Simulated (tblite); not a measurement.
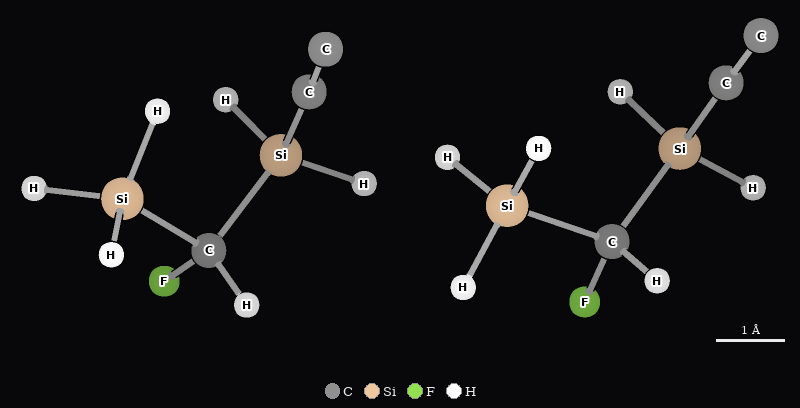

Two geometries of C3H6FSi2 (multiplicity 2), drawn at one scale. One is the start of a relaxation, the other its converged end. The picture is a ball-and-stick view, seen from a free direction.

The calculation used tblite, GFN2-xTB geometry optimisation, gas phase. 

**Which of the two is the end point?**

The right one is the relaxed one. The energy falls by 10.6 kcal/mol in 118 geometry steps. The largest move after the best rigid fit is that of an H atom, 1.07 Å. By element the largest moves are H 1.07 Å, C 0.67 Å, F 0.56 Å, Si 0.26 Å. Near-neighbour distances that change, for instance: Si–Si 2.966 → 3.292 Å, C–Si 1.858 → 1.927 Å, C–Si 1.824 → 1.866 Å, H–Si 1.482 → 1.462 Å. Bond angles that change, for instance: Si–C–Si 105.3° → 117.6°, F–C–H 111.8° → 104.8°, H–Si–H 106.2° → 112.1°. Among other motions, groups turn about C–Si by about 50°. Cost: 0.71 s on 1 thread of Arm Neoverse V1, with other jobs on the host.
